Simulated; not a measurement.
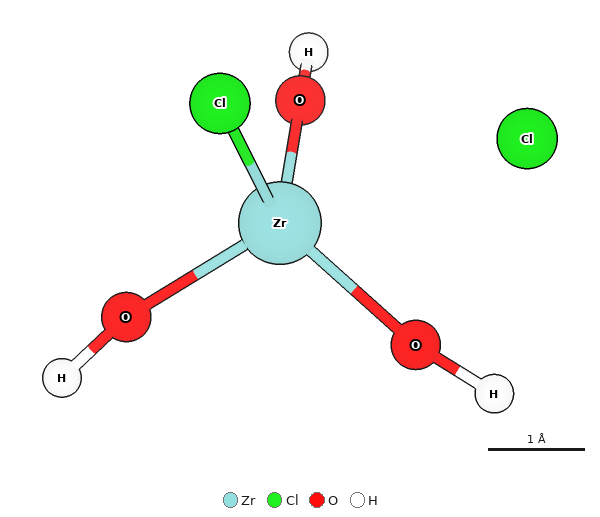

Fig. 1: The starting structure (ball-and-stick view, seen at a tilt). Sticks mark near contacts. Bond lengths as drawn: Cl–Zr 2.51 Å, H–O 0.97 Å and O–Zr 1.91 to 1.92 Å.

# Geometry relaxation, with input and output: ZrH3Cl2O3

System: ZrH3Cl2O3, multiplicity 2.
Method: UKS PBE/def2-SVP.

It belongs to a series of runs on one base structure; here: end point A relaxed.

## The input
```yaml
crystal:
  periodic: [false, false, false]
  atoms:
    - { symbol: Zr, position_ang: [-0.108546, 0.072912, 0.423665] }
    - { symbol: Cl, position_ang: [0.229663, 1.601096, 2.39028] }
    - { symbol: O, position_ang: [1.620553, -0.336335, -0.294763] }
    - { symbol: H, position_ang: [2.400586, -0.589126, -0.807398] }
    - { symbol: O, position_ang: [-0.997464, 1.243352, -0.807259] }
    - { symbol: H, position_ang: [-1.528471, 1.643689, -1.510259] }
    - { symbol: O, position_ang: [-1.181027, -1.506816, 0.52684] }
    - { symbol: H, position_ang: [-1.590403, -2.37515, 0.658179] }
    - { symbol: Cl, position_ang: [0.06311, -1.402122, 3.598216] }
magnetization:
  spin_polarized: true
  initial_magnetization: 1
basis:
  gaussian: { orbitals: def2-SVP }
hamiltonian:
  xc: pbe
relax:
  f_tol: 0.03
  max_steps: 50
```

Hardware: 4 threads of Arm Neoverse V1, 24 GiB of memory available, shared host.

Launched with:
```bash
dft run input.yaml --threads 4 --pin off --max-ram 5120MiB --backend cpu --events-out ev --progress --plain --runs-dir out
```

## Log
```
The last accepted step is kept in [file] (removed where the run ends without a failure and the disk answers)
Engine: dft, aarch64-unknown-linux-gnu
Functional definition: PBE
  parameter kappa = 0.804
  parameter beta = 0.06672455060314922
  exchange = pbe_x(kappa = kappa, mu = beta*pi^2/3)
  correlation = pbe_c(beta = beta)
1271 factors; their error is unknown
mean field evaluation 1: about -32475.1050 eV, gradient 7.1e1 eV
mean field evaluation 2: about -32204.9428 eV, gradient 2.3e2 eV
mean field evaluation 4: about -32491.7434 eV, gradient 1.5e1 eV
mean field evaluation 8: about -32493.0390 eV, gradient 1.2e0 eV
mean field evaluation 16: about -32493.0015 eV, gradient 3.1e-3 eV
mean field evaluation 32: about -32488.4847 eV, gradient 1.6e1 eV
mean field evaluation 64: about -32492.3925 eV, gradient 1.4e0 eV
mean field -32493.00152239 eV, -1194.0957814003 hartree, gradient 1.5e-5 eV, S^2 0.751545; 8 other end points of the search recorded, 0 dependent functions left out
the calculation of the forces begins
reference -32493.00161195 eV, -1194.0957846918 hartree; 37, 36 occupied and 87, 88 virtual orbitals, 1271 factors
relax step   1: F+E_penalty+E_count = -32493.00152239 eV  Δ(F+E_penalty+E_count) = +0.000e0 eV  max|allowed force component| = 6.456e-1 eV/Å  Δτ_max = 0.0000 Å  (173 SCF iters, accepted)
these checks for a lower state are left out or cut short: starts, cluster_reference, orbital_swaps, neighbouring_geometries, increment
1271 factors; their error is unknown
mean field -32493.15202312 eV, -1194.1013122002 hartree, gradient 1.8e-5 eV, S^2 0.751528; 0 other end points of the search recorded, 0 dependent functions left out
the calculation of the forces begins
reference -32493.15211256 eV, -1194.1013154872 hartree; 37, 36 occupied and 87, 88 virtual orbitals, 1271 factors
relax step   2: F+E_penalty+E_count = -32493.15202312 eV  Δ(F+E_penalty+E_count) = -1.505e-1 eV  max|allowed force component| = 5.592e-1 eV/Å  Δτ_max = 0.1664 Å  (41 SCF iters, accepted)
these checks for a lower state are left out or cut short: starts, cluster_reference, orbital_swaps, neighbouring_geometries, increment
1271 factors; their error is unknown
mean field -32493.31562877 eV, -1194.1073245967 hartree, gradient 2.0e-5 eV, S^2 0.751498; 0 other end points of the search recorded, 0 dependent functions left out
the calculation of the forces begins
reference -32493.31571822 eV, -1194.1073278842 hartree; 37, 36 occupied and 87, 88 virtual orbitals, 1271 factors
relax step   3: F+E_penalty+E_count = -32493.31562877 eV  Δ(F+E_penalty+E_count) = -1.636e-1 eV  max|allowed force component| = 4.739e-1 eV/Å  Δτ_max = 0.1949 Å  (35 SCF iters, accepted)
these checks for a lower state are left out or cut short: starts, cluster_reference, orbital_swaps, neighbouring_geometries, increment
1271 factors; their error is unknown
mean field -32493.41061317 eV, -1194.1108152091 hartree, gradient 1.5e-5 eV, S^2 0.751478; 0 other end points of the search recorded, 0 dependent functions left out
the calculation of the forces begins
reference -32493.41070321 eV, -1194.1108185181 hartree; 37, 36 occupied and 87, 88 virtual orbitals, 1271 factors
relax step   4: F+E_penalty+E_count = -32493.41061317 eV  Δ(F+E_penalty+E_count) = -9.498e-2 eV  max|allowed force component| = 6.152e-1 eV/Å  Δτ_max = 0.1929 Å  (32 SCF iters, accepted)
these checks for a lower state are left out or cut short: starts, cluster_reference, orbital_swaps, neighbouring_geometries, increment
1271 factors; their error is unknown
mean field -32493.55511652 eV, -1194.1161256096 hartree, gradient 1.3e-5 eV, S^2 0.751500; 0 other end points of the search recorded, 0 dependent functions left out
the calculation of the forces begins
reference -32493.55520727 eV, -1194.1161289445 hartree; 37, 36 occupied and 87, 88 virtual orbitals, 1271 factors
relax step   5: F+E_penalty+E_count = -32493.55511652 eV  Δ(F+E_penalty+E_count) = -1.445e-1 eV  max|allowed force component| = 3.629e-1 eV/Å  Δτ_max = 0.1971 Å  (37 SCF iters, accepted)
these checks for a lower state are left out or cut short: starts, cluster_reference, orbital_swaps, neighbouring_geometries, increment
1271 factors; their error is unknown
mean field evaluation 96: about -32493.5959 eV, gradient 5.6e-1 eV
mean field -32493.55959375 eV, -1194.1162901445 hartree, gradient 2.2e-5 eV, S^2 0.751526; 0 other end points of the search recorded, 0 dependent functions left out
the calculation of the forces begins
reference -32493.55968429 eV, -1194.1162934717 hartree; 37, 36 occupied and 87, 88 virtual orbitals, 1271 factors
relax step   6: F+E_penalty+E_count = -32493.55959375 eV  Δ(F+E_penalty+E_count) = -4.477e-3 eV  max|allowed force component| = 7.617e-1 eV/Å  Δτ_max = 0.1970 Å  (39 SCF iters, accepted)
these checks for a lower state are left out or cut short: starts, cluster_reference, orbital_swaps, neighbouring_geometries, increment
1271 factors; their error is unknown
mean field -32493.60786857 eV, -1194.1180642116 hartree, gradient 1.7e-5 eV, S^2 0.751531; 0 other end points of the search recorded, 0 dependent functions left out
the calculation of the forces begins
reference -32493.60795946 eV, -1194.1180675517 hartree; 37, 36 occupied and 87, 88 virtual orbitals, 1271 factors
relax step   7: F+E_penalty+E_count = -32493.60786857 eV  Δ(F+E_penalty+E_count) = -4.827e-2 eV  max|allowed force component| = 3.615e-1 eV/Å  Δτ_max = 0.2000 Å  (35 SCF iters, accepted)
these checks for a lower state are left out or cut short: starts, cluster_reference, orbital_swaps, neighbouring_geometries, increment
1271 factors; their error is unknown
mean field -32493.62741898 eV, -1194.1187826756 hartree, gradient 2.0e-5 eV, S^2 0.751521; 0 other end points of the search recorded, 0 dependent functions left out
the calculation of the forces begins
reference -32493.62750997 eV, -1194.1187860197 hartree; 37, 36 occupied and 87, 88 virtual orbitals, 1271 factors
relax step   8: F+E_penalty+E_count = -32493.62741898 eV  Δ(F+E_penalty+E_count) = -1.955e-2 eV  max|allowed force component| = 2.942e-1 eV/Å  Δτ_max = 0.1997 Å  (36 SCF iters, accepted)
these checks for a lower state are left out or cut short: starts, cluster_reference, orbital_swaps, neighbouring_geometries, increment
1271 factors; their error is unknown
mean field -32493.63731254 eV, -1194.1191462573 hartree, gradient 1.2e-5 eV, S^2 0.751521; 0 other end points of the search recorded, 0 dependent functions left out
the calculation of the forces begins
reference -32493.63740339 eV, -1194.1191495962 hartree; 37, 36 occupied and 87, 88 virtual orbitals, 1271 factors
relax step   9: F+E_penalty+E_count = -32493.63731254 eV  Δ(F+E_penalty+E_count) = -9.894e-3 eV  max|allowed force component| = 8.297e-2 eV/Å  Δτ_max = 0.1403 Å  (34 SCF iters, accepted)
these checks for a lower state are left out or cut short: starts, cluster_reference, orbital_swaps, neighbouring_geometries, increment
1271 factors; their error is unknown
mean field evaluation 128: about -32493.6386 eV, gradient 9.0e-5 eV
mean field -32493.63856648 eV, -1194.1191923390 hartree, gradient 1.2e-5 eV, S^2 0.751516; 0 other end points of the search recorded, 0 dependent functions left out
the calculation of the forces begins
reference -32493.63865742 eV, -1194.1191956810 hartree; 37, 36 occupied and 87, 88 virtual orbitals, 1271 factors
relax step  10: F+E_penalty+E_count = -32493.63856648 eV  Δ(F+E_penalty+E_count) = -1.254e-3 eV  max|allowed force component| = 2.984e-2 eV/Å  Δτ_max = 0.0414 Å  (33 SCF iters, accepted)
1271 factors; their error is unknown
mean field evaluation 160: about -32491.7312 eV, gradient 4.1e0 eV
```

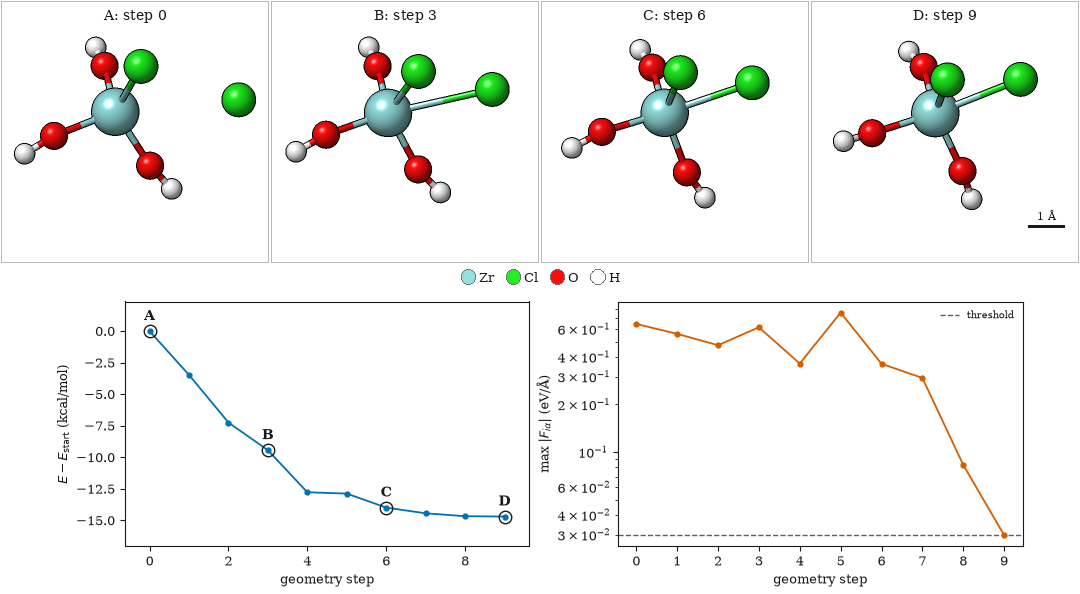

Fig. 2: Frames of the relaxation (ball-and-stick view, seen at a tilt) above the curves, on which the letters mark them (the first geometry is step 0 here and step 1 in the log).

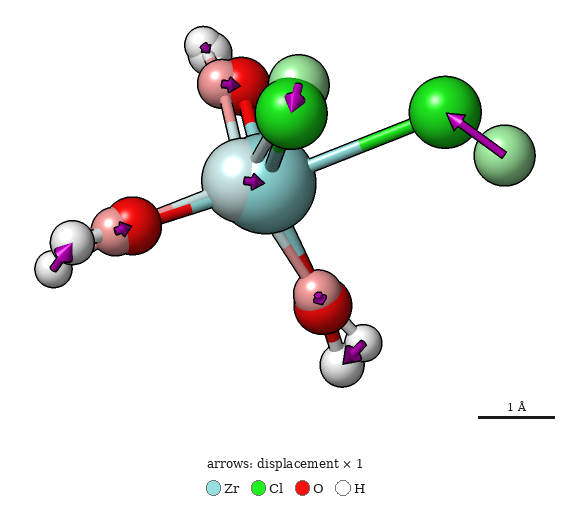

Fig. 3: Start (faint) and end (solid) with the displacements as pink arrows, at true length (ball-and-stick view, seen at a tilt). The two geometries are laid on each other by the best rigid fit. Cl9 moves most after the best rigid fit: 0.97 Å. Largest moves by element: Cl 0.97 Å, H 0.52 Å, Zr 0.29 Å, O 0.27 Å. Distances before and after: Zr1–Cl9 3.505 → 2.647 Å, Zr1–Cl2 2.513 → 2.600 Å, Zr1–O5 1.917 → 1.929 Å, Zr1–O7 1.912 → 1.922 Å. New bonds form: Zr1–Cl9 (3.50 → 2.65 Å). Among the angles that change: Cl2–Zr1–O5 101.2° → 87.5°, Cl2–Zr1–O3 107.6° → 116.9°, Zr1–O3–H4 169.2° → 159.9°. The energy falls by 14.7 kcal/mol in 9 geometry steps. Largest force component: 0.65 eV/Å at the start, 0.03 eV/Å at the end. (Atoms are counted from 1 in the order of the input.)

```
mean field -32493.63856648 eV, -1194.1191923390 hartree, gradient 1.2e-5 eV, S^2 0.751516; 5 other end points of the search recorded, 0 dependent functions left out
the calculation of the forces begins
reference -32493.63865742 eV, -1194.1191956810 hartree; 37, 36 occupied and 87, 88 virtual orbitals, 1271 factors
Total energy: -32493.63865742 eV, -1194.1191956810 hartree
Atom 0 at    -0.102631    -0.159093     0.602309 Å, force    -0.018641     0.022223     0.024450 eV/Å
Atom 1 at    -0.219099     1.736398     2.377667 Å, force    -0.000048     0.001795     0.009720 eV/Å
Atom 2 at     1.626317    -0.551394    -0.139230 Å, force     0.013109    -0.003876    -0.018417 eV/Å
Atom 3 at     2.315185    -0.721851    -0.796400 Å, force    -0.007439     0.002121     0.006747 eV/Å
Atom 4 at    -0.893784     1.078138    -0.647888 Å, force    -0.001343    -0.006147    -0.029843 eV/Å
Atom 5 at    -1.323707     1.832243    -1.073110 Å, force     0.007978    -0.003274     0.007381 eV/Å
Atom 6 at    -1.268946    -1.682551     0.489233 Å, force    -0.000787    -0.012917    -0.007336 eV/Å
Atom 7 at    -1.777689    -2.470690     0.258052 Å, force     0.001890     0.006479     0.004161 eV/Å
Atom 8 at     0.552355    -0.709701     3.106866 Å, force     0.005282    -0.006404     0.003137 eV/Å
Dipole moment:    -0.123014    -0.133192    -0.670578 e Å
```

## Trajectory as extended XYZ (Å, eV, eV/Å), 10 frames, from step=1 to step=10
```
9
Properties=species:S:1:pos:R:3:forces:R:3 step=1 energy=-32493.00152
Zr   -0.1085    0.0729    0.4237    0.0915   0.1278   0.3823
Cl    0.2297    1.6011    2.3903   -0.1188  -0.6456  -0.0208
O     1.6206   -0.3363   -0.2948   -0.0057  -0.0201   0.0280
H     2.4006   -0.5891   -0.8074   -0.0196  -0.0070   0.0136
O    -0.9975    1.2434   -0.8073    0.0006   0.0175  -0.0210
H    -1.5285    1.6437   -1.5103    0.0319  -0.0362   0.0302
O    -1.1810   -1.5068    0.5268   -0.1666  -0.1018  -0.1169
H    -1.5904   -2.3752    0.6582    0.0758   0.1147   0.0250
Cl    0.0631   -1.4021    3.5982    0.1108   0.5507  -0.3204
9
Properties=species:S:1:pos:R:3:forces:R:3 step=2 energy=-32493.15202
Zr   -0.1200    0.0688    0.4349    0.0414  -0.2839   0.1556
Cl    0.1756    1.5183    2.4145   -0.0444  -0.3229   0.3067
O     1.6149   -0.3484   -0.2618    0.0450   0.0022   0.0012
H     2.3997   -0.6047   -0.7650   -0.0131  -0.0130   0.0106
O    -0.9924    1.2436   -0.8021    0.0012   0.0913  -0.0260
H    -1.5131    1.6433   -1.5121    0.0124  -0.0202   0.0063
O    -1.2079   -1.5032    0.4985   -0.1555  -0.0325  -0.1070
H    -1.6242   -2.3636    0.6444    0.0389   0.0198   0.0273
Cl    0.1753   -1.3025    3.5261    0.0741   0.5592  -0.3748
9
Properties=species:S:1:pos:R:3:forces:R:3 step=3 energy=-32493.31563
Zr   -0.1255    0.0454    0.4457    0.0230  -0.4739   0.1787
Cl    0.1412    1.4263    2.4819   -0.0330   0.1238   0.2458
O     1.6143   -0.3616   -0.2459    0.0229   0.0192   0.0056
H     2.4009   -0.6120   -0.7487   -0.0054  -0.0204   0.0050
O    -0.9823    1.2392   -0.7876    0.0324   0.0937   0.0362
H    -1.4967    1.6431   -1.4996    0.0016  -0.0123  -0.0007
O    -1.2332   -1.5154    0.4671   -0.1010   0.0705  -0.1470
H    -1.6529   -2.3691    0.6307    0.0050  -0.0653   0.0314
Cl    0.2423   -1.1444    3.4340    0.0546   0.2648  -0.3551
9
Properties=species:S:1:pos:R:3:forces:R:3 step=4 energy=-32493.41061
Zr   -0.1309    0.0090    0.4748    0.0789  -0.4015   0.3974
Cl    0.1065    1.4307    2.5322   -0.0830   0.6151  -0.0618
O     1.6118   -0.3794   -0.2213   -0.0036   0.0153   0.0117
H     2.3981   -0.6243   -0.7272   -0.0078  -0.0210   0.0000
O    -0.9680    1.2283   -0.7519    0.0362   0.0573   0.0536
H    -1.4717    1.6382   -1.4684    0.0046  -0.0060   0.0220
O    -1.2609   -1.5375    0.4370   -0.0734   0.0912  -0.1725
H    -1.6846   -2.3873    0.6061   -0.0126  -0.0992   0.0282
Cl    0.3076   -1.0263    3.2962    0.0608  -0.2512  -0.2785
9
Properties=species:S:1:pos:R:3:forces:R:3 step=5 energy=-32493.55512
Zr   -0.1325   -0.0276    0.5311    0.1389  -0.2673   0.3188
Cl    0.0682    1.5408    2.5409   -0.0684   0.3629  -0.0781
O     1.6065   -0.3993   -0.1849    0.0098   0.0001   0.0153
H     2.3883   -0.6378   -0.7011   -0.0309  -0.0134   0.0000
O    -0.9489    1.2090   -0.6970   -0.0281   0.0628  -0.0140
H    -1.4397    1.6230   -1.4209    0.0218   0.0048   0.0788
O    -1.2817   -1.5598    0.4220   -0.0813   0.0340  -0.1683
H    -1.7143   -2.4083    0.5769   -0.0073  -0.0750   0.0125
Cl    0.3619   -0.9886    3.1104    0.0454  -0.1089  -0.1651
9
Properties=species:S:1:pos:R:3:forces:R:3 step=6 energy=-32493.55959
Zr   -0.1202   -0.0924    0.6035   -0.0747   0.2296  -0.7363
Cl    0.0104    1.6874    2.5132   -0.0159   0.0654  -0.0690
O     1.6078   -0.4387   -0.1536    0.0561  -0.0483   0.0232
H     2.3779   -0.6686   -0.6917   -0.0633   0.0027   0.0018
O    -0.9227    1.1862   -0.6014   -0.1050   0.0555  -0.1108
H    -1.4094    1.6200   -1.3174    0.0471   0.0232   0.1521
O    -1.3020   -1.5983    0.3771    0.0063  -0.0294  -0.0063
H    -1.7492   -2.4453    0.5045    0.0093  -0.0271  -0.0163
Cl    0.4154   -0.8989    2.9433    0.1400  -0.2715   0.7617
9
Properties=species:S:1:pos:R:3:forces:R:3 step=7 energy=-32493.60787
Zr   -0.1175   -0.1095    0.6174   -0.1831  -0.0727  -0.3615
Cl   -0.0191    1.7284    2.4737   -0.0134  -0.0036  -0.0564
O     1.5924   -0.5101   -0.1506    0.0303   0.0235   0.0947
H     2.3417   -0.6915   -0.7342   -0.0440   0.0005  -0.0116
O    -0.9046    1.1795   -0.5860    0.0092  -0.0550   0.0204
H    -1.4198    1.6542   -1.2535    0.0460  -0.0026   0.0997
O    -1.2955   -1.6201    0.3403    0.0738   0.0071   0.2188
H    -1.7496   -2.4774    0.3645    0.1168   0.1894  -0.0243
Cl    0.4800   -0.8019    3.1059   -0.0355  -0.0866   0.0201
9
Properties=species:S:1:pos:R:3:forces:R:3 step=8 energy=-32493.62742
Zr   -0.0939   -0.1283    0.5731    0.2942  -0.0112   0.1430
Cl   -0.0900    1.7240    2.3741   -0.0057   0.0528   0.0422
O     1.6726   -0.5372   -0.1045   -0.2848   0.0242   0.0233
H     2.3212   -0.7146   -0.7997    0.0367   0.0089  -0.0139
O    -0.8756    1.1270   -0.6582   -0.1000   0.1296  -0.1688
H    -1.4385    1.7809   -1.1003    0.1053  -0.0919   0.0718
O    -1.2921   -1.6211    0.4416   -0.0630  -0.1749  -0.0874
H    -1.7104   -2.4882    0.3496    0.0097   0.0482   0.0179
Cl    0.4148   -0.7910    3.1018    0.0076   0.0143  -0.0282
9
Properties=species:S:1:pos:R:3:forces:R:3 step=9 energy=-32493.63731
Zr   -0.1014   -0.1476    0.5976    0.0103  -0.0830   0.0356
Cl   -0.1934    1.7404    2.3891   -0.0094  -0.0078  -0.0319
O     1.6254   -0.5693   -0.1348   -0.0024   0.0291  -0.0034
H     2.3199   -0.7172   -0.7917   -0.0183   0.0007   0.0084
O    -0.8782    1.0845   -0.6676   -0.0108   0.0303   0.0159
H    -1.3627    1.8190   -1.0687    0.0205  -0.0132  -0.0035
O    -1.2735   -1.6677    0.4782    0.0230   0.0540   0.0163
H    -1.7626   -2.4719    0.2622   -0.0061  -0.0121  -0.0024
Cl    0.5345   -0.7188    3.1133   -0.0068   0.0020  -0.0351
9
Properties=species:S:1:pos:R:3:forces:R:3 step=10 energy=-32493.63857
Zr   -0.1026   -0.1591    0.6023   -0.0186   0.0222   0.0244
Cl   -0.2191    1.7364    2.3777    0.0000   0.0018   0.0097
O     1.6263   -0.5514   -0.1392    0.0131  -0.0039  -0.0184
H     2.3152   -0.7219   -0.7964   -0.0074   0.0021   0.0067
O    -0.8938    1.0781   -0.6479   -0.0013  -0.0061  -0.0298
H    -1.3237    1.8322   -1.0731    0.0080  -0.0033   0.0074
O    -1.2689   -1.6826    0.4892   -0.0008  -0.0129  -0.0073
H    -1.7777   -2.4707    0.2581    0.0019   0.0065   0.0042
Cl    0.5524   -0.7097    3.1069    0.0053  -0.0064   0.0031
```

## Results in brief

| quantity | value |
| --- | --- |
| outcome | converged |
| total energy | −32493.6387 eV |
| mean-field energy | −32493.6387 eV |
| ⟨S²⟩ | 0.752 |
| largest force (length of the vector) at the end | 0.038 eV/Å |
| wall time | 40 s (CPU time 2.5 min) |
| peak memory | 0.27 GiB |
